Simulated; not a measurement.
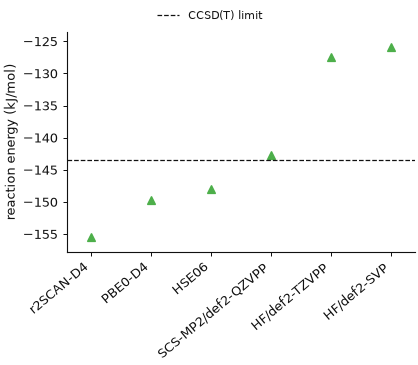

Electronic reaction energy of CH₄Si (C[SiH]) [singlet] + CH₄S (CS) → CH₄SSi (CS[SiH]) [singlet] + CH₄ (C) (SMILES in brackets) at several levels (functionals in def2-TZVPP unless a basis is named), isolated molecules at PBE0-D4 triple-zeta geometries, minima by their frequencies, no zero-point or thermal terms. The line is frozen-core CCSD(T) at the basis limit (MP2 extrapolated from triple and quadruple zeta, plus CCSD(T) less MP2 in a smaller set). No dispersion term is added to HSE06. The distance of SCS-MP2/def2-QZVPP and HF/def2-SVP to the limit includes basis error.

> Which level comes closest to the line (CCSD(T) limit), and which misses most?

Closest SCS-MP2/def2-QZVPP (−142.7 kJ/mol), against −143.4 kJ/mol; farthest HF/def2-SVP (−125.9 kJ/mol).

> What do zero-point energy and temperature add?

Zero-point change 9.4 kJ/mol; at 298.15 K and 1 bar the CCSD(T) limit plus thermal terms gives an enthalpy of reaction of −133.8 and a free energy of −124.3 kJ/mol (harmonic PBE0-D4 modes, ideal gas).
